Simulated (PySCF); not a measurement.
## CsN: single-point calculation

- system: CsN, multiplicity 3
- method: UHF/def2-tzvpp, mp2 (PySCF 2.14.0)

The run did not end well.

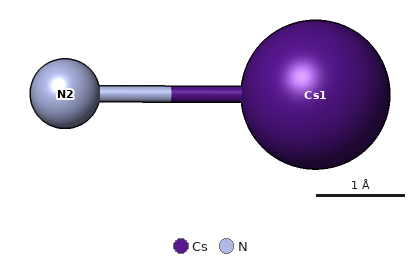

**Figure 1.** The structure as given in the input (ball-and-stick view, seen on its broad side; atoms are numbered from 1 in the order of the input). Sticks mark near contacts.

### The input
```python
from pyscf import gto, scf, mp

mol = gto.M(
    atom='Cs 0 0 0; N 0 0 2.86',
    basis='def2-tzvpp',
    ecp={'Cs': 'def2-tzvpp'},
    charge=0,
    spin=2,
    symmetry=True,
    verbose=4,
)
mf = scf.UHF(mol)
mf.level_shift = -0.2
mf.kernel()
mp.MP2(mf, frozen=1).kernel()
mf.dip_moment()
print('orbital energies (hartree):', [e[max(0, n-3):n+3].round(4) for e, n in zip(mf.mo_energy, mol.nelec)])
```

Hardware: 1 CPU thread, shared host.

Launched with:
```bash
python input.py
```

### Output
```
PySCF version 2.14.0

[INPUT] verbose = 4
[INPUT] num. atoms = 2
[INPUT] num. electrons = 16
[INPUT] charge = 0
[INPUT] spin (= nelec alpha-beta = 2S) = 2
[INPUT] symmetry True subgroup None
[INPUT] Mole.unit = angstrom
[INPUT] Symbol           X                Y                Z      unit          X                Y                Z       unit  Magmom
[INPUT]  1 Cs     0.000000000000   0.000000000000   0.000000000000 AA    0.000000000000   0.000000000000   0.000000000000 Bohr   0.0
[INPUT]  2 N      0.000000000000   0.000000000000   2.860000000000 AA    0.000000000000   0.000000000000   5.404616716256 Bohr   0.0

nuclear repulsion = 11.656700799986
point group symmetry = Coov
symmetry origin: [0.         0.         0.61019866]
symmetry axis x: [1. 0. 0.]
symmetry axis y: [0. 1. 0.]
symmetry axis z: [0. 0. 1.]
num. orbitals of irrep A1 = 23
num. orbitals of irrep E1x = 13
num. orbitals of irrep E1y = 13
num. orbitals of irrep E2x = 7
num. orbitals of irrep E2y = 7
num. orbitals of irrep E3x = 2
num. orbitals of irrep E3y = 2
number of shells = 23
number of NR pGTOs = 93
number of NR cGTOs = 67
basis = def2-tzvpp
ecp = {'Cs': 'def2-tzvpp'}

******** <class 'pyscf.scf.uhf_symm.SymAdaptedUHF'> ********
method = SymAdaptedUHF
initial guess = minao
damping factor = 0
level_shift factor = -0.2
DIIS = <class 'pyscf.scf.diis.CDIIS'>
diis_start_cycle = 1
diis_space = 8
diis_damp = 0
SCF conv_tol = 1e-09
SCF conv_tol_grad = None
SCF max_cycles = 50
direct_scf = True
direct_scf_tol = 1e-13
number electrons alpha = 9  beta = 7
Freeze 0 electrons in irreps []
    16 free electrons in irreps A1 E1x E1y E2x E2y E3x E3y
Set gradient conv threshold to 3.16228e-05
init E= -70.3071351768607
alpha HOMO (E1x) = -0.402613192940676  LUMO (A1) = -0.257133109203221
beta  HOMO (A1) = -0.410086644806867  LUMO (E1x) = -0.402613192940676

WARN: HOMO -0.402613192940676 >= LUMO -0.402613192940676

WARN: alpha-E1x HOMO -0.402613192940676 > system LUMO -0.402613192940676

WARN: alpha-E1y HOMO -0.402613192940676 > system LUMO -0.402613192940676

WARN: beta-E1x LUMO -0.402613192940676 < system HOMO -0.402613192940676

WARN: beta-E1y LUMO -0.402613192940676 < system HOMO -0.402613192940676

cycle= 1 E= -74.1934378133682  delta_E= -3.89  |g|= 0.239  |ddm|= 1.47
alpha HOMO (A1) = -0.27842069872321  LUMO (A1) = -0.205532758930978
beta  HOMO (A1) = -0.223976881446179  LUMO (A1) = -0.204870914484726
  HOMO = -0.223976881446  LUMO = -0.205532758931  gap/eV = 0.50189
cycle= 2 E= -74.2243682251086  delta_E= -0.0309  |g|= 0.107  |ddm|= 0.509
alpha HOMO (A1) = -0.257084614123393  LUMO (A1) = -0.204769355905725
beta  HOMO (A1) = -0.210146188452791  LUMO (A1) = -0.187553183998408
  HOMO = -0.210146188453  LUMO = -0.204769355906  gap/eV = 0.14631
cycle= 3 E= -74.1426238339698  delta_E= 0.0817  |g|= 0.272  |ddm|= 1.77
alpha HOMO (A1) = -0.312562850760621  LUMO (A1) = -0.202101106041951
beta  HOMO (A1) = -0.356524245683779  LUMO (E1x) = -0.179159939278835
  HOMO = -0.312562850761  LUMO = -0.202101106042  gap/eV = 3.00582
cycle= 4 E= -74.2255365442839  delta_E= -0.0829  |g|= 0.0474  |ddm|= 1.82
alpha HOMO (A1) = -0.321187519256121  LUMO (A1) = -0.201381893296492
beta  HOMO (A1) = -0.224954617346029  LUMO (E1x) = -0.179719745101125
  HOMO = -0.224954617346  LUMO = -0.201381893296  gap/eV = 0.64145
cycle= 5 E= -74.1783582158439  delta_E= 0.0472  |g|= 0.172  |ddm|= 1.74
alpha HOMO (A1) = -0.364860835993674  LUMO (A1) = -0.200070296440956
beta  HOMO (A1) = -0.306990559071195  LUMO (E1x) = -0.181294745307435
  HOMO = -0.306990559071  LUMO = -0.200070296441  gap/eV = 2.90945
cycle= 6 E= -74.2251986547694  delta_E= -0.0468  |g|= 0.0368  |ddm|= 1.75
alpha HOMO (A1) = -0.40317958833645  LUMO (A1) = -0.197607969844633
beta  HOMO (A1) = -0.228360667229246  LUMO (E1x) = -0.18069212113475
  HOMO = -0.228360667229  LUMO = -0.197607969845  gap/eV = 0.83682
cycle= 7 E= -74.1997422985371  delta_E= 0.0255  |g|= 0.108  |ddm|= 1.75
alpha HOMO (A1) = -0.433863331960893  LUMO (A1) = -0.197571853924948
beta  HOMO (A1) = -0.291975491926138  LUMO (E1x) = -0.182397944597737
  HOMO = -0.291975491926  LUMO = -0.197571853925  gap/eV = 2.56885
cycle= 8 E= -74.2279538710262  delta_E= -0.0282  |g|= 0.0358  |ddm|= 1.78
alpha HOMO (A1) = -0.466706451918121  LUMO (A1) = -0.196330830927501
beta  HOMO (A1) = -0.236026070517283  LUMO (E1x) = -0.182615141353585
  HOMO = -0.236026070517  LUMO = -0.196330830928  gap/eV = 1.08016
cycle= 9 E= -74.2110930957878  delta_E= 0.0169  |g|= 0.0709  |ddm|=  1.7
alpha HOMO (A1) = -0.475370686018294  LUMO (A1) = -0.196516331064799
beta  HOMO (A1) = -0.270263943533415  LUMO (E1x) = -0.183709679198369
  HOMO = -0.270263943533  LUMO = -0.196516331065  gap/eV = 2.00677
cycle= 10 E= -74.228713753793  delta_E= -0.0176  |g|= 0.04  |ddm|= 1.77
alpha HOMO (A1) = -0.478296896798263  LUMO (A1) = -0.195980522615365
beta  HOMO (A1) = -0.23456367329856  LUMO (E1x) = -0.182666227629595
  HOMO = -0.234563673299  LUMO = -0.195980522615  gap/eV = 1.04990
cycle= 11 E= -74.214078370268  delta_E= 0.0146  |g|= 0.0682  |ddm|= 1.77
alpha HOMO (A1) = -0.488175649036052  LUMO (A1) = -0.196267678338927
beta  HOMO (A1) = -0.270513164051565  LUMO (E1x) = -0.183458978476482
  HOMO = -0.270513164052  LUMO = -0.196267678339  gap/eV = 2.02032
cycle= 12 E= -74.2282262812203  delta_E= -0.0141  |g|= 0.0379  |ddm|= 1.86
alpha HOMO (A1) = -0.496402500505738  LUMO (A1) = -0.196035985309564
beta  HOMO (A1) = -0.236294419171777  LUMO (E1x) = -0.183449982580456
  HOMO = -0.236294419172  LUMO = -0.19603598531  gap/eV = 1.09549
cycle= 13 E= -74.2179488326078  delta_E= 0.0103  |g|= 0.0608  |ddm|= 1.87
alpha HOMO (A1) = -0.503731248512004  LUMO (A1) = -0.196821508984208
beta  HOMO (A1) = -0.26682686749875  LUMO (E1x) = -0.184489439529299
  HOMO = -0.266826867499  LUMO = -0.196821508984  gap/eV = 1.90494
cycle= 14 E= -74.2272361664432  delta_E= -0.00929  |g|= 0.0383  |ddm|= 1.99
alpha HOMO (A1) = -0.510783961135374  LUMO (A1) = -0.196597589513757
beta  HOMO (A1) = -0.238436907498411  LUMO (E1x) = -0.184726010345768
  HOMO = -0.238436907498  LUMO = -0.196597589514  gap/eV = 1.13851
cycle= 15 E= -74.2209765589243  delta_E= 0.00626  |g|= 0.0572  |ddm|=    2
alpha HOMO (A1) = -0.51351131673951  LUMO (A1) = -0.196922508496272
beta  HOMO (A1) = -0.263767648541993  LUMO (E1x) = -0.185061237446959
  HOMO = -0.263767648542  LUMO = -0.196922508496  gap/eV = 1.81895
cycle= 16 E= -74.2263542244866  delta_E= -0.00538  |g|= 0.0376  |ddm|= 2.06
alpha HOMO (A1) = -0.517836696997499  LUMO (A1) = -0.197097436281332
beta  HOMO (A1) = -0.23937686999404  LUMO (E1x) = -0.185314496201805
  HOMO = -0.239376869994  LUMO = -0.197097436281  gap/eV = 1.15048
cycle= 17 E= -74.2226405375361  delta_E= 0.00371  |g|= 0.0563  |ddm|= 2.06
alpha HOMO (A1) = -0.520752162155603  LUMO (A1) = -0.196887392632824
beta  HOMO (A1) = -0.261731649611484  LUMO (E1x) = -0.185287633169009
  HOMO = -0.261731649611  LUMO = -0.196887392633  gap/eV = 1.76450
cycle= 18 E= -74.2256171362605  delta_E= -0.00298  |g|= 0.0367  |ddm|=  2.1
alpha HOMO (A1) = -0.52107218898486  LUMO (A1) = -0.196889752992291
beta  HOMO (A1) = -0.239130175228759  LUMO (E1x) = -0.185297195645683
  HOMO = -0.239130175229  LUMO = -0.196889752992  gap/eV = 1.14942
cycle= 19 E= -74.223717504269  delta_E= 0.0019  |g|= 0.0574  |ddm|= 2.09
alpha HOMO (A1) = -0.519919323217771  LUMO (A1) = -0.197053464241847
beta  HOMO (A1) = -0.261380302964469  LUMO (E1x) = -0.185278974618927
  HOMO = -0.261380302964  LUMO = -0.197053464242  gap/eV = 1.75042
cycle= 20 E= -74.2251788454038  delta_E= -0.00146  |g|= 0.0361  |ddm|= 2.08
alpha HOMO (A1) = -0.517492581856608  LUMO (A1) = -0.197261816058038
beta  HOMO (A1) = -0.238802175686608  LUMO (E1x) = -0.185094407099095
  HOMO = -0.238802175687  LUMO = -0.197261816058  gap/eV = 1.13037
cycle= 21 E= -74.2236033249735  delta_E= 0.00158  |g|= 0.0608  |ddm|= 2.09
alpha HOMO (A1) = -0.519746631822166  LUMO (A1) = -0.197029933257646
beta  HOMO (A1) = -0.259784055166236  LUMO (E1x) = -0.185178197494398
  HOMO = -0.259784055166  LUMO = -0.197029933258  gap/eV = 1.70763
cycle= 22 E= -74.2247163763736  delta_E= -0.00111  |g|= 0.0361  |ddm|= 2.07
alpha HOMO (A1) = -0.523316680128843  LUMO (A1) = -0.196948452384106
beta  HOMO (A1) = -0.24173089248567  LUMO (E1x) = -0.18534167591953
  HOMO = -0.241730892486  LUMO = -0.196948452384  gap/eV = 1.21859
cycle= 23 E= -74.2250403526203  delta_E= -0.000324  |g|= 0.0565  |ddm|= 2.04
alpha HOMO (A1) = -0.52718766813355  LUMO (A1) = -0.195635362478598
beta  HOMO (A1) = -0.254045834021255  LUMO (E1x) = -0.18510378631786
  HOMO = -0.254045834021  LUMO = -0.195635362479  gap/eV = 1.58943
cycle= 24 E= -74.2242083394878  delta_E= 0.000832  |g|= 0.0367  |ddm|= 2.07
alpha HOMO (A1) = -0.531908042029976  LUMO (A1) = -0.195535979618327
beta  HOMO (A1) = -0.245418572191788  LUMO (E1x) = -0.185341154528598
  HOMO = -0.245418572192  LUMO = -0.195535979618  gap/eV = 1.35737
cycle= 25 E= -74.2268457644967  delta_E= -0.00264  |g|= 0.0506  |ddm|= 2.03
alpha HOMO (A1) = -0.526400698283531  LUMO (A1) = -0.195681110790119
beta  HOMO (A1) = -0.253106610728686  LUMO (E1x) = -0.184473235575448
  HOMO = -0.253106610729  LUMO = -0.19568111079  gap/eV = 1.56263
cycle= 26 E= -74.2232471622746  delta_E= 0.0036  |g|= 0.0336  |ddm|=    2
alpha HOMO (A1) = -0.526337786251396  LUMO (A1) = -0.195522486469706
beta  HOMO (A1) = -0.244444419911041  LUMO (E1x) = -0.184236830765137
  HOMO = -0.244444419911  LUMO = -0.19552248647  gap/eV = 1.33123
cycle= 27 E= -74.2274254001782  delta_E= -0.00418  |g|= 0.055  |ddm|= 1.98
alpha HOMO (A1) = -0.526591523102304  LUMO (A1) = -0.195262377242329
beta  HOMO (A1) = -0.252190591186341  LUMO (E1x) = -0.184069532524537
  HOMO = -0.252190591186  LUMO = -0.195262377242  gap/eV = 1.54910
cycle= 28 E= -74.2231145907761  delta_E= 0.00431  |g|= 0.0337  |ddm|= 1.94
alpha HOMO (A1) = -0.526467536554819  LUMO (A1) = -0.194988435107362
beta  HOMO (A1) = -0.243913411067474  LUMO (E1x) = -0.183869784022034
  HOMO = -0.243913411067  LUMO = -0.194988435107  gap/eV = 1.33132
cycle= 29 E= -74.2276984924629  delta_E= -0.00458  |g|= 0.056  |ddm|= 1.93
alpha HOMO (A1) = -0.53416258281041  LUMO (A1) = -0.194377810443713
beta  HOMO (A1) = -0.247173825835709  LUMO (E1x) = -0.184364285875042
  HOMO = -0.247173825836  LUMO = -0.194377810444  gap/eV = 1.43665
cycle= 30 E= -74.2225388039804  delta_E= 0.00516  |g|= 0.0332  |ddm|=  1.9
alpha HOMO (A1) = -0.533516324746756  LUMO (A1) = -0.194574145805863
beta  HOMO (A1) = -0.250954847890426  LUMO (E1x) = -0.184422583300603
  HOMO = -0.25095484789  LUMO = -0.194574145806  gap/eV = 1.53420
cycle= 31 E= -74.2285986919107  delta_E= -0.00606  |g|= 0.049  |ddm|= 1.87
alpha HOMO (A1) = -0.535072770906687  LUMO (A1) = -0.194826757876015
beta  HOMO (A1) = -0.24358517173043  LUMO (E1x) = -0.184461958384221
  HOMO = -0.24358517173  LUMO = -0.194826757876  gap/eV = 1.32678
cycle= 32 E= -74.2224474539804  delta_E= 0.00615  |g|= 0.0326  |ddm|= 1.88
alpha HOMO (A1) = -0.535839242870416  LUMO (A1) = -0.194634662590161
beta  HOMO (A1) = -0.250649454288947  LUMO (E1x) = -0.184327138140669
  HOMO = -0.250649454289  LUMO = -0.19463466259  gap/eV = 1.52424
cycle= 33 E= -74.2285591578852  delta_E= -0.00611  |g|= 0.0466  |ddm|= 1.89
alpha HOMO (A1) = -0.539142221734963  LUMO (A1) = -0.194572800938964
beta  HOMO (A1) = -0.24372528586165  LUMO (E1x) = -0.184678346732066
  HOMO = -0.243725285862  LUMO = -0.194572800939  gap/eV = 1.33751
cycle= 34 E= -74.2225288141118  delta_E= 0.00603  |g|= 0.0319  |ddm|= 1.88
alpha HOMO (A1) = -0.543395720796063  LUMO (A1) = -0.19402322135678
beta  HOMO (A1) = -0.251259562851864  LUMO (E1x) = -0.184588006205431
  HOMO = -0.251259562852  LUMO = -0.194023221357  gap/eV = 1.55748
cycle= 35 E= -74.2290367184289  delta_E= -0.00651  |g|= 0.042  |ddm|= 1.88
alpha HOMO (A1) = -0.539675821569418  LUMO (A1) = -0.194303453565979
beta  HOMO (A1) = -0.243844580287721  LUMO (E1x) = -0.184536927548715
  HOMO = -0.243844580288  LUMO = -0.194303453566  gap/eV = 1.34808
cycle= 36 E= -74.2225971105706  delta_E= 0.00644  |g|= 0.0305  |ddm|= 1.89
alpha HOMO (A1) = -0.544440432273973  LUMO (A1) = -0.194132267978631
beta  HOMO (A1) = -0.2511204316232  LUMO (E1x) = -0.184827083266064
  HOMO = -0.251120431623  LUMO = -0.194132267979  gap/eV = 1.55073
cycle= 37 E= -74.2286743416093  delta_E= -0.00608  |g|= 0.0414  |ddm|=  1.9
alpha HOMO (A1) = -0.535601786636988  LUMO (A1) = -0.194467667817307
beta  HOMO (A1) = -0.250030657654953  LUMO (E1x) = -0.183917436295286
  HOMO = -0.250030657655  LUMO = -0.194467667817  gap/eV = 1.51195
cycle= 38 E= -74.2233985028359  delta_E= 0.00528  |g|= 0.0305  |ddm|=  1.9
alpha HOMO (A1) = -0.548846208248776  LUMO (A1) = -0.194502177964829
beta  HOMO (A1) = -0.248825596590443  LUMO (E1x) = -0.185182195985661
  HOMO = -0.24882559659  LUMO = -0.194502177965  gap/eV = 1.47822
cycle= 39 E= -74.2292668065447  delta_E= -0.00587  |g|= 0.0394  |ddm|= 1.91
alpha HOMO (A1) = -0.544334329945407  LUMO (A1) = -0.194297414244829
beta  HOMO (A1) = -0.246861673787926  LUMO (E1x) = -0.184718054253068
  HOMO = -0.246861673788  LUMO = -0.194297414245  gap/eV = 1.43035
cycle= 40 E= -74.222641898327  delta_E= 0.00662  |g|= 0.0302  |ddm|= 1.96
alpha HOMO (A1) = -0.53595907452771  LUMO (A1) = -0.193870072084344
beta  HOMO (A1) = -0.247005823925946  LUMO (E1x) = -0.183930440371757
  HOMO = -0.247005823926  LUMO = -0.193870072084  gap/eV = 1.44590
cycle= 41 E= -74.2284376440414  delta_E= -0.0058  |g|= 0.0503  |ddm|= 1.96
alpha HOMO (A1) = -0.539370111139569  LUMO (A1) = -0.194194192853544
beta  HOMO (A1) = -0.243743226124238  LUMO (E1x) = -0.184685454870552
  HOMO = -0.243743226124  LUMO = -0.194194192854  gap/eV = 1.34830
cycle= 42 E= -74.2227863802481  delta_E= 0.00565  |g|= 0.0316  |ddm|= 1.91
alpha HOMO (A1) = -0.537287485965734  LUMO (A1) = -0.193902223142679
beta  HOMO (A1) = -0.251320702224533  LUMO (E1x) = -0.184343216537877
  HOMO = -0.251320702225  LUMO = -0.193902223143  gap/eV = 1.56244
cycle= 43 E= -74.2284970204086  delta_E= -0.00571  |g|= 0.0466  |ddm|=  1.9
alpha HOMO (A1) = -0.529990103638049  LUMO (A1) = -0.194802275498859
beta  HOMO (A1) = -0.25016082444364  LUMO (E1x) = -0.184376817904195
  HOMO = -0.250160824444  LUMO = -0.194802275499  gap/eV = 1.50638
cycle= 44 E= -74.2234010691969  delta_E= 0.0051  |g|= 0.0314  |ddm|= 1.85
alpha HOMO (A1) = -0.52931703159846  LUMO (A1) = -0.195235243667149
beta  HOMO (A1) = -0.247066501451144  LUMO (E1x) = -0.184526348740008
  HOMO = -0.247066501451  LUMO = -0.195235243667  gap/eV = 1.41040
cycle= 45 E= -74.227023564512  delta_E= -0.00362  |g|= 0.0514  |ddm|= 1.88
alpha HOMO (A1) = -0.53201916184473  LUMO (A1) = -0.194383151070433
beta  HOMO (A1) = -0.2466198336991  LUMO (E1x) = -0.183899376026675
  HOMO = -0.246619833699  LUMO = -0.19438315107  gap/eV = 1.42143
cycle= 46 E= -74.2232743532762  delta_E= 0.00375  |g|= 0.034  |ddm|= 1.94
alpha HOMO (A1) = -0.541313793541022  LUMO (A1) = -0.194281591671029
beta  HOMO (A1) = -0.248547000299965  LUMO (E1x) = -0.184220525019319
  HOMO = -0.2485470003  LUMO = -0.194281591671  gap/eV = 1.47664
cycle= 47 E= -74.2287642685695  delta_E= -0.00549  |g|= 0.0424  |ddm|= 1.91
alpha HOMO (A1) = -0.545933771400023  LUMO (A1) = -0.1944160481249
beta  HOMO (A1) = -0.246246284787972  LUMO (E1x) = -0.184622541853092
  HOMO = -0.246246284788  LUMO = -0.194416048125  gap/eV = 1.41037
cycle= 48 E= -74.2221110589451  delta_E= 0.00665  |g|= 0.0305  |ddm|= 1.88
alpha HOMO (A1) = -0.54801835558257  LUMO (A1) = -0.194383370066156
beta  HOMO (A1) = -0.249714097566418  LUMO (E1x) = -0.184719533698997
  HOMO = -0.249714097566  LUMO = -0.194383370066  gap/eV = 1.50563
cycle= 49 E= -74.2291312202802  delta_E= -0.00702  |g|= 0.0405  |ddm|= 1.88
alpha HOMO (A1) = -0.548840337060298  LUMO (A1) = -0.194331501410147
beta  HOMO (A1) = -0.247139829072061  LUMO (E1x) = -0.184683115562462
  HOMO = -0.247139829072  LUMO = -0.19433150141  gap/eV = 1.43699
cycle= 50 E= -74.2219421771837  delta_E= 0.00719  |g|= 0.0296  |ddm|= 1.85
SCF not converged.
SCF energy = -74.2219421771837 after 50 cycles  <S^2> = 2.7558703  2S+1 = 3.4674892

******** <class 'pyscf.mp.ump2.UMP2'> ********
nocc = (np.int64(8), np.int64(6)), nmo = (66, 66)
frozen orbitals 1
Init E(MP2) = -0.253377083857169
cycle = 1  E_corr(MP2) = -0.253150600101125  dE = 0.000226483756  norm(t2) = 0.00247233
cycle = 2  E_corr(MP2) = -0.253155392240353  dE = -4.79213923e-06  norm(t2) = 4.40336e-05
cycle = 3  E_corr(MP2) = -0.253155405906475  dE = -1.3666122e-08  norm(t2) = 1.03737e-06
```

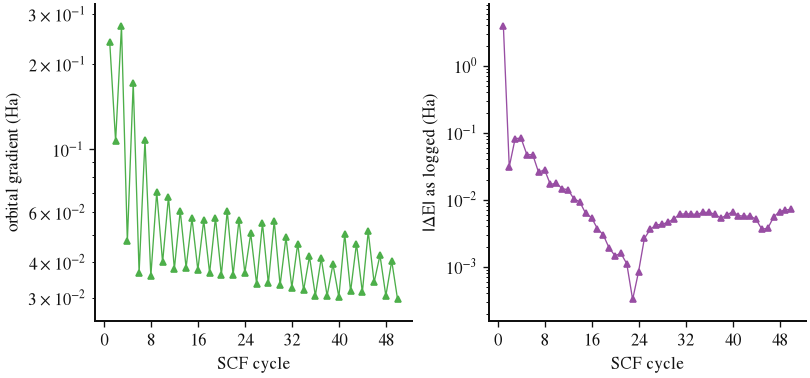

**Figure 2.** Convergence of the self-consistent field: orbital gradient and size of the energy change against the SCF cycle. The energy jumps back and forth between two values on alternate steps while the residual stays near 0.04, so the iteration is locked in a two-step cycle.

```
E(UMP2) = -74.4750975830902  E_corr = -0.253155405906475
E(SCS-UMP2) = -74.465026630679  E_corr = -0.243084453495315
E_corr(same-spin) = -0.0700408079912942
E_corr(oppo-spin) = -0.183114597915181
Dipole moment(X, Y, Z, Debye):  0.00000,  0.00000,  0.42975
orbital energies (hartree): [array([-0.5682, -0.5682, -0.5488, -0.1943, -0.167 , -0.167 ]), array([-0.688 , -0.6691, -0.2471, -0.1847, -0.1847, -0.1689])]
```

### What the run reported

- outcome: not converged
- SCF energy: −74.221942 hartree
- ⟨S²⟩: 2.756
- dipole moment: 0.43 D
- wall time: 2.2 s

Some settings of this run were drawn to be unusual or wrong. The run did not converge. Its last values are not results. The SCF reached its limit of 50 cycles, and the later steps ran on the unconverged orbitals.
